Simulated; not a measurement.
# CaZnF4: one candidate structure, part 2 of 3

Where does CaZnF4 go from the start given, zircon type (I4_1/amd, No. 141)?

DFT PBEsol, scalar-relativistic, plane waves, PAW. Earlier steps stand in the parts before.

**3. A loose first relaxation**

Input file input.yaml:

```yaml
crystal:
  lattice:
    - [-3.582558654, 3.582558654, 3.2442582831]
    - [3.582558654, -3.582558654, 3.2442582831]
    - [3.582558654, 3.582558654, -3.2442582831]
  atoms:
    - { symbol: Ca, position: [0.75, 0.25, 0.5] }
    - { symbol: Ca, position: [0.0, 0.0, 0.0] }
    - { symbol: Zn, position: [0.25, 0.75, 0.5] }
    - { symbol: Zn, position: [0.5, 0.5, 0.0] }
    - { symbol: F, position: [0.1368, 0.3211, 0.8157] }
    - { symbol: F, position: [0.0711, 0.7554, 0.6843] }
    - { symbol: F, position: [0.5054, 0.3211, 0.1843] }
    - { symbol: F, position: [0.0711, 0.3868, 0.3157] }
    - { symbol: F, position: [0.6132, 0.9289, 0.6843] }
    - { symbol: F, position: [0.6789, 0.8632, 0.1843] }
    - { symbol: F, position: [0.2446, 0.9289, 0.3157] }
    - { symbol: F, position: [0.6789, 0.4946, 0.8157] }
basis:
  ecutwfc: 420
kpoints:
  mp_grid: { grid: [4, 4, 4] }
hamiltonian:
  xc: pbesol
scf:
  occupations: { method: gaussian, width: 0.1 }
  lower_state_search: "off"
output:
  forces: true
  stress: true
  eigenvalues: true
relax:
  adjacent_minimum: "off"
  f_tol: 0.04
  max_steps: 70
  cell: { stress_tol: 0.4 }
```

Started as:

```
> dft run input.yaml --threads 1 --pin off --max-ram 2560MiB --backend cpu --events-out ev --progress --plain --runs-dir out
```

The log of the run:

```text
Warning: RAYON_NUM_THREADS=1 ignored (pool sized by the plan → 1); use --threads N
Engine: dft, x86_64-unknown-linux-gnu
Pseudopotentials: kind: paw
Pseudopotential: Ca, paw, valence charge 10, recommended cutoff 420 eV (normal), Ca.paw
Pseudopotential: Zn, paw, valence charge 12, recommended cutoff 420 eV (normal), Zn.paw
Pseudopotential: F, paw, valence charge 7, recommended cutoff 420 eV (normal), F.paw
Functional definition: PBEsol
  exchange = pbesol_x
  correlation = pbesol_c
Crystal: 12 atoms, lattice volume = 166.557 Å³
Basis set: ecut = 420 eV, 3199 PW (Γ), exchange–correlation on 90×90×90 points (8 copies of the dense FFT grid, shifted against one another)
Bands: 62, of which v1, the nominal top of the filled ones, is band 50 counted from 1 (49 counted from 0)
Symmetry: 16 space group operations
Space group: I41/amd (ITA 141), of the structure as read, at distance tolerance 5.5e-5 Å
k-points: 13 of 64
Non-local potential: Ca, projectors of the file, l = 0: 3, l = 1: 2, l = 2: 2
Non-local potential: Zn, projectors of the file, l = 0: 2, l = 1: 2, l = 2: 3, l = 3: 1
Non-local potential: F, projectors of the file, l = 0: 2, l = 1: 2, l = 2: 1
PAW form: soft (Blöchl's): semilocal exchange-correlation on the pseudo side does not see the compensation charge
PAW frozen core: Ca, regenerated for the run's functional, and the local potential with it (the file was generated under x = pbe(κ = 0.804, μ = 0.2195149727645171), c = pbe(β = 0.06672455060314922))
PAW frozen core: Zn, regenerated for the run's functional, and the local potential with it (the file was generated under x = pbe(κ = 0.804, μ = 0.2195149727645171), c = pbe(β = 0.06672455060314922))
PAW frozen core: F, regenerated for the run's functional, and the local potential with it (the file was generated under x = pbe(κ = 0.804, μ = 0.2195149727645171), c = pbe(β = 0.06672455060314922))
PAW one-centre angular grid: Ca, 110 points (default); XC on 64 Gauss nodes
PAW one-centre angular grid: Zn, 590 points (default); XC on 64 Gauss nodes
PAW one-centre angular grid: F, 110 points (default); XC on 64 Gauss nodes
Initial density: superposition of atomic densities (neutral atoms: chi_scale 0, normalization atom), corrected by the library's trained network
Initial wavefunctions: pseudopotential atomic-orbital guess
Functional: x = pbesol(κ = 0.804, μ = 0.12345679012345678), c = pbesol(β = 0.046)
SCF iter   1: F=—  HF=-16565.770553 eV  |F-HF|=—  |Δ(HF+E_count)|=         —  Δρ=1.32e-2  dr2=1.77e-1  ethr=1.77e-3  ⟨swp⟩=8.6  Hψ=3842  notcnv=0  defer=2
preconditioner: auto → Resta (q_TF=auto, 2.506 Å⁻¹)  ε∞=4.1  [insulator: Δε(μ)=4.934 eV  Ē_g=16.037 eV  σ=0.100 eV  W_gap=1.00  n_scr=46 (ndim 8)  ℏωp=28.2 eV  f_vac=0.182  D(μ)=0.00/eV (n_scr^D=0)  ε∞_Penn≈4.1]
SCF iter   2: F=—  HF=-16565.721135 eV  |F-HF|=—  |Δ(HF+E_count)|=   4.94e-2  Δρ=2.09e-3  dr2=3.26e-3  ethr=1.77e-4  ⟨swp⟩=2.2  Hψ=1589  notcnv=0  defer=54
SCF iter   3: F=—  HF=-16565.720919 eV  |F-HF|=—  |Δ(HF+E_count)|=   2.15e-4  Δρ=8.61e-4  dr2=9.83e-4  ethr=3.26e-6  ⟨swp⟩=2.2  Hψ=1250  notcnv=0  defer=54
SCF iter   4: F=—  HF=-16565.721124 eV  |F-HF|=—  |Δ(HF+E_count)|=   2.05e-4  Δρ=3.82e-4  dr2=1.35e-4  ethr=9.83e-7  ⟨swp⟩=2.0  Hψ=1399  notcnv=0  defer=54
SCF iter   5: F=—  HF=-16565.721102 eV  |F-HF|=—  |Δ(HF+E_count)|=   2.25e-5  Δρ=9.18e-5  dr2=1.13e-5  ethr=1.35e-7  ⟨swp⟩=2.0  Hψ=1191  notcnv=0  defer=54
SCF iter   6: F=—  HF=-16565.721209 eV  |F-HF|=—  |Δ(HF+E_count)|=   1.07e-4  Δρ=2.37e-5  dr2=1.06e-6  ethr=1.13e-8  ⟨swp⟩=2.0  Hψ=1195  notcnv=0  defer=54
SCF iter   7: F=-16565.721211 eV  HF=-16565.721211 eV  |F-HF|=1.37e-7  |Δ(HF+E_count)|=   1.96e-6  Δρ=5.88e-6  dr2=6.49e-8  ethr=1.00e-10  ⟨swp⟩=9.5  Hψ=3743  notcnv=0
SCF 1 converged in 7 iterations: F = -16565.721211 eV  dr2 = 6.49e-8
relax step   1: F+E_penalty+E_count = -16565.72121095 eV  Δ(F+E_penalty+E_count) = +0.000e0 eV  max|allowed force component| = 2.218e0 eV/Å  Δτ_max = 0.0000 Å  P = +11.806 GPa  Ω = 166.557 Å³  (7 SCF iters, dr2 threshold 1.00e-7 eV, accepted)
Crystal: 12 atoms, lattice volume = 168.303 Å³
Basis set: ecut = 420 eV, 3255 PW (Γ), exchange–correlation on 90×90×90 points (8 copies of the dense FFT grid, shifted against one another)
Initial density: handed on by an earlier stage of this run
Initial wavefunctions: those handed on with the density
iter 1 solved again at ethr=3.38e-5 eV; its pass at ethr=3.10e-3 eV (dr2=3.38e-2 eV) is discarded
SCF iter   1: F=—  HF=-16566.726403 eV  |F-HF|=—  |Δ(HF+E_count)|=         —  Δρ=9.05e-3  dr2=3.54e-2  ethr=3.38e-5  ⟨swp⟩=2.0  Hψ=3569  notcnv=0
preconditioner: auto → Resta (q_TF=auto, 2.502 Å⁻¹)  ε∞=4.0  [insulator: Δε(μ)=5.038 eV  Ē_g=16.085 eV  σ=0.100 eV  W_gap=1.00  n_scr=46 (ndim 8)  ℏωp=28.0 eV  f_vac=0.182  D(μ)=0.00/eV (n_scr^D=0)  ε∞_Penn≈4.0]
SCF iter   2: F=—  HF=-16566.717973 eV  |F-HF|=—  |Δ(HF+E_count)|=   8.43e-3  Δρ=4.16e-3  dr2=5.19e-3  ethr=3.38e-5  ⟨swp⟩=2.0  Hψ=1248  notcnv=0
SCF iter   3: F=—  HF=-16566.717782 eV  |F-HF|=—  |Δ(HF+E_count)|=   1.91e-4  Δρ=1.92e-3  dr2=1.14e-3  ethr=5.19e-6  ⟨swp⟩=2.0  Hψ=1176  notcnv=0
SCF iter   4: F=—  HF=-16566.718067 eV  |F-HF|=—  |Δ(HF+E_count)|=   2.85e-4  Δρ=4.58e-4  dr2=1.60e-4  ethr=1.14e-6  ⟨swp⟩=2.0  Hψ=1248  notcnv=0
SCF iter   5: F=—  HF=-16566.718005 eV  |F-HF|=—  |Δ(HF+E_count)|=   6.19e-5  Δρ=1.09e-4  dr2=2.55e-5  ethr=1.60e-7  ⟨swp⟩=2.0  Hψ=1248  notcnv=0
SCF iter   6: F=-16566.718013 eV  HF=-16566.718012 eV  |F-HF|=1.59e-6  |Δ(HF+E_count)|=   6.82e-6  Δρ=2.27e-5  dr2=1.19e-6  ethr=1.20e-9  ⟨swp⟩=4.8  Hψ=3704  notcnv=0
SCF 2 converged in 6 iterations: F = -16566.718013 eV  dr2 = 1.19e-6
relax step   2: F+E_penalty+E_count = -16566.71801333 eV  Δ(F+E_penalty+E_count) = -9.968e-1 eV  max|allowed force component| = 1.020e0 eV/Å  Δτ_max = 0.0519 Å  P = +6.520 GPa  Ω = 168.303 Å³  energy of the carried Pulay correction = -6.985e-3 eV  (6 SCF iters, dr2 threshold 1.20e-6 eV, accepted)
Crystal: 12 atoms, lattice volume = 173.595 Å³
Basis set: ecut = 420 eV, 3351 PW (Γ), exchange–correlation on 90×90×90 points (8 copies of the dense FFT grid, shifted against one another)
iter 1 solved again at ethr=4.67e-5 eV; its pass at ethr=3.10e-3 eV (dr2=4.67e-2 eV) is discarded
SCF iter   1: F=—  HF=-16567.153253 eV  |F-HF|=—  |Δ(HF+E_count)|=         —  Δρ=8.62e-3  dr2=4.64e-2  ethr=4.67e-5  ⟨swp⟩=1.8  Hψ=4124  notcnv=0
preconditioner: auto → Resta (q_TF=auto, 2.489 Å⁻¹)  ε∞=4.0  [insulator: Δε(μ)=4.934 eV  Ē_g=15.974 eV  σ=0.100 eV  W_gap=1.00  n_scr=46 (ndim 8)  ℏωp=27.6 eV  f_vac=0.190  D(μ)=0.00/eV (n_scr^D=0)  ε∞_Penn≈4.0]
SCF iter   2: F=—  HF=-16567.141231 eV  |F-HF|=—  |Δ(HF+E_count)|=   1.20e-2  Δρ=4.13e-3  dr2=9.59e-3  ethr=4.64e-5  ⟨swp⟩=2.0  Hψ=1243  notcnv=0
SCF iter   3: F=—  HF=-16567.139804 eV  |F-HF|=—  |Δ(HF+E_count)|=   1.43e-3  Δρ=1.77e-3  dr2=2.75e-3  ethr=9.59e-6  ⟨swp⟩=2.0  Hψ=1248  notcnv=0
SCF iter   4: F=—  HF=-16567.139501 eV  |F-HF|=—  |Δ(HF+E_count)|=   3.03e-4  Δρ=4.97e-4  dr2=3.15e-4  ethr=2.75e-6  ⟨swp⟩=2.0  Hψ=1248  notcnv=0
SCF iter   5: F=—  HF=-16567.139709 eV  |F-HF|=—  |Δ(HF+E_count)|=   2.08e-4  Δρ=2.13e-4  dr2=7.15e-5  ethr=3.15e-7  ⟨swp⟩=2.0  Hψ=1257  notcnv=0
SCF iter   6: F=—  HF=-16567.139748 eV  |F-HF|=—  |Δ(HF+E_count)|=   3.90e-5  Δρ=5.54e-5  dr2=4.73e-6  ethr=7.15e-8  ⟨swp⟩=2.1  Hψ=1234  notcnv=0
SCF iter   7: F=-16567.139756 eV  HF=-16567.139756 eV  |F-HF|=3.41e-7  |Δ(HF+E_count)|=   7.64e-6  Δρ=1.11e-5  dr2=1.84e-7  ethr=1.20e-9  ⟨swp⟩=6.7  Hψ=3576  notcnv=0
SCF 3 converged in 7 iterations: F = -16567.139756 eV  dr2 = 1.84e-7
relax step   3: F+E_penalty+E_count = -16567.13975629 eV  Δ(F+E_penalty+E_count) = -4.217e-1 eV  max|allowed force component| = 2.125e-1 eV/Å  Δτ_max = 0.0464 Å  P = +0.823 GPa  Ω = 173.595 Å³  energy of the carried Pulay correction = -2.772e-2 eV  (7 SCF iters, dr2 threshold 1.20e-6 eV, accepted)
[... 11 lines left out ...]
relax step   4: F+E_penalty+E_count = -16567.15831938 eV  Δ(F+E_penalty+E_count) = -1.856e-2 eV  max|allowed force component| = 3.799e-2 eV/Å  Δτ_max = 0.0204 Å  P = +0.057 GPa  Ω = 174.001 Å³  energy of the carried Pulay correction = -2.928e-2 eV  (6 SCF iters, dr2 threshold 1.20e-6 eV, accepted)
[... 10 lines left out ...]
relax step   5: F+E_penalty+E_count = -16567.20917599 eV  Δ(F+E_penalty+E_count) = -5.086e-2 eV  max|allowed force component| = 3.566e-2 eV/Å  Δτ_max = 0.0000 Å  P = +0.594 GPa  Ω = 174.001 Å³  stress off target by 9.22e-1 GPa  SCF on the basis re-selected at this cell (its energy is not comparable with the rows above)  (6 SCF iters)
[... 12 lines left out ...]
relax step   6: F+E_penalty+E_count = -16567.20864002 eV  Δ(F+E_penalty+E_count) = +5.360e-4 eV  max|allowed force component| = 2.784e-2 eV/Å  Δτ_max = 0.0168 Å  P = +0.033 GPa  Ω = 175.311 Å³  energy of the carried Pulay correction = -5.337e-3 eV  (6 SCF iters, dr2 threshold 1.20e-6 eV, accepted)
iter 1 solved again at ethr=9.70e-8 eV; its pass at ethr=3.10e-3 eV (dr2=9.70e-5 eV) is discarded
SCF iter   1: F=—  HF=-16567.213427 eV  |F-HF|=—  |Δ(HF+E_count)|=         —  Δρ=1.33e-4  dr2=2.80e-6  ethr=9.70e-8  ⟨swp⟩=3.0  Hψ=5945  notcnv=0
preconditioner: auto → Resta (q_TF=auto, 2.485 Å⁻¹)  ε∞=4.0  [insulator: Δε(μ)=4.930 eV  Ē_g=15.949 eV  σ=0.100 eV  W_gap=1.00  n_scr=46 (ndim 8)  ℏωp=27.5 eV  f_vac=0.188  D(μ)=0.00/eV (n_scr^D=0)  ε∞_Penn≈4.0]
SCF iter   2: F=—  HF=-16567.213844 eV  |F-HF|=—  |Δ(HF+E_count)|=   4.17e-4  Δρ=6.40e-5  dr2=9.80e-7  ethr=2.80e-9  ⟨swp⟩=2.0  Hψ=1425  notcnv=0
SCF iter   3: F=—  HF=-16567.213917 eV  |F-HF|=—  |Δ(HF+E_count)|=   7.35e-5  Δρ=2.47e-5  dr2=1.39e-7  ethr=9.80e-10  ⟨swp⟩=2.0  Hψ=1244  notcnv=0
SCF iter   4: F=—  HF=-16567.213929 eV  |F-HF|=—  |Δ(HF+E_count)|=   1.16e-5  Δρ=3.74e-6  dr2=2.06e-8  ethr=1.39e-10  ⟨swp⟩=2.0  Hψ=1248  notcnv=0
SCF iter   5: F=—  HF=-16567.213929 eV  |F-HF|=—  |Δ(HF+E_count)|=   9.51e-9  Δρ=1.96e-6  dr2=9.26e-9  ethr=7.68e-12  ⟨swp⟩=5.4  Hψ=2980  notcnv=0
SCF iter   6: F=-16567.213929 eV  HF=-16567.213929 eV  |F-HF|=2.64e-9  |Δ(HF+E_count)|=   2.96e-8  Δρ=5.61e-7  dr2=8.94e-10  ethr=7.68e-12  ⟨swp⟩=4.0  Hψ=2218  notcnv=0
SCF 7 converged in 6 iterations: F = -16567.213929 eV  dr2 = 8.94e-10
relax step   7: F+E_penalty+E_count = -16567.21392902 eV  Δ(F+E_penalty+E_count) = -5.289e-3 eV  max|allowed force component| = 2.807e-2 eV/Å  Δτ_max = 0.0000 Å  P = +0.049 GPa  Ω = 175.311 Å³  stress off target by 1.86e-1 GPa  SCF on the basis re-selected at this cell (its energy is not comparable with the rows above)  (6 SCF iters)
basis re-selected at this cell: Δ(F+E_penalty+E_count) = -5.289e-3 eV, ΔP = +0.016 GPa vs the last step (what re-selecting the basis moved, of the pressure what is left beyond the Pulay correction that the steps carried, after the strain that the cell walked since its last selection, with what the two solves' SCF thresholds leave and, on support functions, any second-order correction that the steps lacked; it is no measure of the basis error at this ecutwfc). This SCF's stress stands 1.86e-1 GPa from its target on what of the cell is left free (relax.cell.stress_tol is 4.00e-1 GPa) and its largest allowed force component is 2.81e-2 eV/Å (relax.f_tol is 4.00e-2 eV/Å): within both
SCF converged after 6 iterations
Free energy (F): -16567.213929 eV
Harris-Foulkes:  -16567.213929 eV  (|F-HF|=2.64e-9)
Internal energy: -16567.213929 eV  (E = F + TS)
E sigma→0 (E₀):  -16567.213929 eV
Fermi energy:    4.185305 eV
--- Per-component energies (eV) ---
  E_band       = -642.502845
  E_kinetic    = 2466.735796
  E_local      = -10474.279300  (includes V_loc(G=0)·N_el)
  E_nonlocal   = 1967.403391
  E_hartree    = 4061.556547
  E_xc         = -1169.094931
  E_vxc        = -1253.171044  (∫ρ·V_xc dr)
  E_paw        = -6819.032703  (= ΣΔE_a)
  E_vpaw       = -1472.322552  (= ΣTr[D̂ρ^β])
  E_aug_tail   = 0.015519  (compensation charges beyond the density's cutoff)
  E_ewald      = -6602.690088
  E_core_change = 2.171840  (= ΣΔE_core)
  E_smearing   = -0.000000  (= −TS)
  E_closure    = -0.000000  (closes the sum)
  Σ components = -16567.213929   (vs F -16567.213929, Δ=0.00e0)
--- Forces (eV/Å), atoms counted from 1 ---
  atom   1  Ca     0.00000000    -0.00000000     0.00000000
  atom   2  Ca    -0.00000000     0.00000000     0.00000000
  atom   3  Zn    -0.00000000    -0.00000000     0.00000000
  atom   4  Zn     0.00000000    -0.00000000     0.00000000
  atom   5  F      0.00000000    -0.02807259    -0.00244896
  atom   6  F      0.02807259     0.00000000    -0.00244896
  atom   7  F      0.00000000     0.02807259    -0.00244896
  atom   8  F     -0.02807259    -0.00000000    -0.00244896
  atom   9  F     -0.00000000     0.02807259     0.00244896
  atom  10  F      0.02807259    -0.00000000     0.00244896
  atom  11  F     -0.00000000    -0.02807259     0.00244896
  atom  12  F     -0.02807259     0.00000000     0.00244896
  max |Σ_I F_I| component: 1.04e-17 eV/Å
--- Stress (GPa, compression-positive) ---
       -0.019700       0.000000       0.000000
        0.000000      -0.019700       0.000000
        0.000000      -0.000000       0.185945
  P = ⅓ Tr σ = 0.0488 GPa (0.488 kbar)
--- Band table (eV; the first three rows and the last of 13) ---
  k-point 0: bands = ["-34.3945", "-34.3759", "-18.7651", "-18.6952", "-18.6952", "-18.6095", "-18.5459", "-18.4447", "-18.3218", "-18.3218", "-15.4896", "-15.4002", "-15.4002", "-15.2783", "-15.1422", "-15.1422", "-2.7520", "-2.4424", "-2.2398", "-2.2398", "-2.1742", "-1.9710", "-1.9710", "-1.7320", "-1.6793", "-1.4343", "-1.3328", "-1.1510", "-1.0530", "-0.8691", "-0.8691", "-0.6816", "0.0510", "0.0510", "0.2103", "0.2212", "0.4464", "0.6373", "0.6373", "0.6821", "0.6821", "0.7142", "0.7148", "0.8842", "1.1575", "1.3319", "1.4581", "1.4581", "1.7189", "1.7189", "6.6487", "9.9983", "10.6672", "10.6772", "10.6772", "11.0734", "11.0845", "11.0845", "11.5789", "11.5789", "11.6199", "12.0101"]
  k-point 1: bands = ["-34.3917", "-34.3786", "-18.7923", "-18.7566", "-18.7543", "-18.6369", "-18.4786", "-18.3686", "-18.2918", "-18.2863", "-15.5324", "-15.3785", "-15.3600", "-15.2991", "-15.1948", "-15.1367", "-2.6349", "-2.3369", "-2.2797", "-2.2606", "-2.2282", "-1.9984", "-1.9218", "-1.7647", "-1.5976", "-1.4772", "-1.3545", "-1.3002", "-1.0071", "-0.8234", "-0.5750", "-0.4999", "-0.0382", "0.0851", "0.1921", "0.3058", "0.3641", "0.4797", "0.5857", "0.6653", "0.6944", "0.7186", "0.7805", "0.7911", "1.1342", "1.1963", "1.3934", "1.4800", "1.5175", "1.6303", "7.1686", "9.3927", "10.7013", "10.7063", "10.7364", "10.9872", "11.0463", "11.2201", "11.4811", "11.6749", "11.7171", "12.1516"]
  k-point 2: bands = ["-34.3852", "-34.3852", "-18.8067", "-18.8067", "-18.7429", "-18.7429", "-18.3295", "-18.3295", "-18.2869", "-18.2869", "-15.4869", "-15.4869", "-15.3022", "-15.3022", "-15.1860", "-15.1860", "-2.4171", "-2.4171", "-2.2738", "-2.2738", "-2.1211", "-2.1211", "-1.8406", "-1.8406", "-1.4909", "-1.4909", "-1.4337", "-1.4337", "-0.7996", "-0.7996", "-0.2688", "-0.2688", "-0.1527", "-0.1527", "0.2446", "0.2446", "0.3913", "0.3913", "0.6127", "0.6127", "0.6503", "0.6503", "0.9065", "0.9065", "0.9740", "0.9740", "1.3379", "1.3379", "1.5131", "1.5131", "8.2988", "8.2988", "10.7966", "10.7966", "10.9157", "10.9157", "10.9322", "10.9322", "11.5833", "11.5833", "11.8397", "11.8397"]
  k-point 12: bands = ["-34.3852", "-34.3852", "-18.7133", "-18.7133", "-18.6351", "-18.6351", "-18.5519", "-18.5519", "-18.3052", "-18.3052", "-15.3927", "-15.3927", "-15.3800", "-15.3800", "-15.1484", "-15.1484", "-2.5399", "-2.5399", "-2.2890", "-2.2890", "-1.9873", "-1.9873", "-1.9703", "-1.9703", "-1.4048", "-1.4048", "-1.2893", "-1.2893", "-0.9921", "-0.9921", "-0.7322", "-0.7322", "0.3194", "0.3194", "0.3418", "0.3418", "0.4296", "0.4296", "0.5197", "0.5197", "0.5775", "0.5775", "0.9372", "0.9372", "1.0623", "1.0623", "1.2268", "1.2268", "1.6903", "1.6903", "8.4789", "8.4789", "10.3061", "10.3061", "10.8377", "10.8377", "11.1240", "11.1240", "11.4242", "11.4242", "11.4891", "11.4891"]
--- Relaxed structure (5 steps of the walk, 5 accepted, 2 SCFs on fresh bases) ---
  F+E_penalty+E_count = -16567.21392902 eV   max|allowed force component| = 2.807e-2 eV/Å   (the final SCF, on the basis selected at the relaxed cell)
  cell:  # Å, volume = 175.3108 Å³
    - [-3.581057353830354, 3.581057353830354, 3.417639001876964]
    - [3.581057353830354, -3.581057353830354, 3.417639001876964]
    - [3.581057353830354, 3.581057353830354, -3.417639001876964]
  atoms:
    - { symbol: Ca, position: [0.7500000000000001, 0.24999999999999997, 0.5000000000000001] }
    - { symbol: Ca, position: [6.028115696131315e-19, 5.221093097892342e-19, -2.1184343203773662e-19] }
    - { symbol: Zn, position: [0.24999999999999997, 0.7500000000000001, 0.5000000000000001] }
    - { symbol: Zn, position: [0.5, 0.5, -2.1184343203773824e-19] }
    - { symbol: F, position: [0.11688051609705705, 0.30249144508636083, 0.8143890710106962] }
    - { symbol: F, position: [0.05249144508636087, 0.7381023740756646, 0.6856109289893039] }
    - { symbol: F, position: [0.48810237407566437, 0.30249144508636067, 0.18561092898930376] }
    - { symbol: F, position: [0.052491445086360736, 0.36688051609705696, 0.31438907101069624] }
    - { symbol: F, position: [0.633119483902943, 0.9475085549136393, 0.6856109289893039] }
    - { symbol: F, position: [0.6975085549136391, 0.8831194839029428, 0.1856109289893038] }
    - { symbol: F, position: [0.26189762592433546, 0.9475085549136393, 0.31438907101069624] }
    - { symbol: F, position: [0.6975085549136393, 0.5118976259243355, 0.8143890710106962] }
```

Wall time 46 s (1 thread of Intel Xeon Platinum 8375C at 2.90GHz (Ice Lake), shared host); peak memory 0.56 GiB.

Step by step:

| step | energy from step 1 (eV/cell) | largest force component (eV/Å) | pressure (GPa) | volume (Å³) |
| --- | --- | --- | --- | --- |
| 1 | 0.0000 | 2.2175 | 11.81 | 166.56 |
| 2 | -0.9968 | 1.0196 | 6.52 | 168.30 |
| 3 | -1.4185 | 0.2125 | 0.82 | 173.59 |
| 4 | -1.4371 | 0.0380 | 0.06 | 174.00 |
| 5 | -1.4880 | 0.0357 | 0.59 | 174.00 |
| 6 | -1.4874 | 0.0278 | 0.03 | 175.31 |
| 7 | -1.4927 | 0.0281 | 0.05 | 175.31 |

Step 1 is the start. Steps 5, 7 each repeat the geometry before them on a plane-wave basis chosen anew, so the energy can jump there without any move.

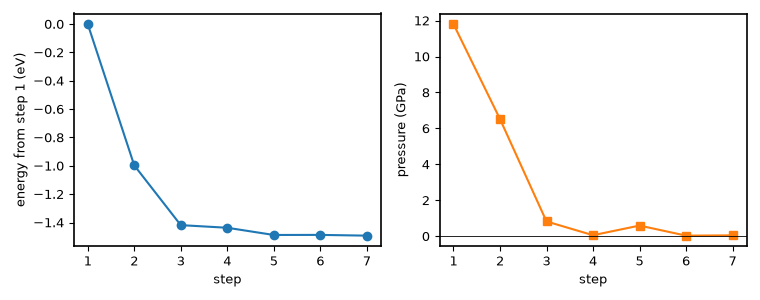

Energy and pressure along the relaxation.

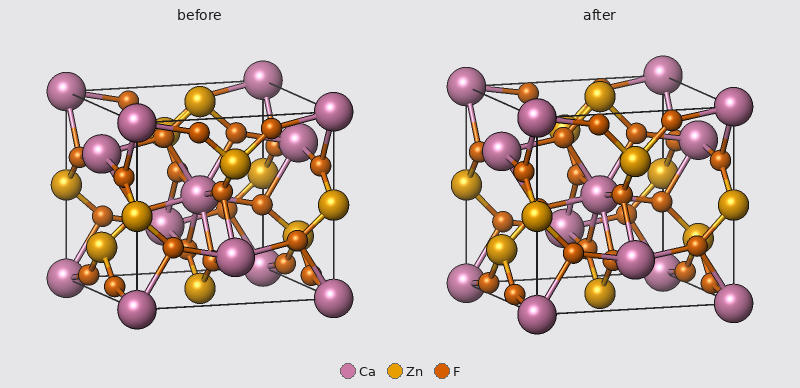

The structure before (left) and after (right) the relaxation, drawn at the same scale.

Lengths and angles in the start's conventional setting:

|  | before | after | change |
| --- | --- | --- | --- |
| a (Å) | 7.165 | 7.162 | 0.0 % |
| b (Å) | 7.165 | 7.162 | 0.0 % |
| c (Å) | 6.489 | 6.835 | +5.3 % |
| volume (Å³/atom) | 13.88 | 14.61 | +5.3 % |
| shortest distance (Å) | 1.758 | 1.895 | +7.8 % |
| space group (0.01 Å) | I4_1/amd | I4_1/amd | same |

The run keeps the 16 symmetry operations of the start, so it could not have lowered the symmetry.

(Part 2 of 3 ends here.)
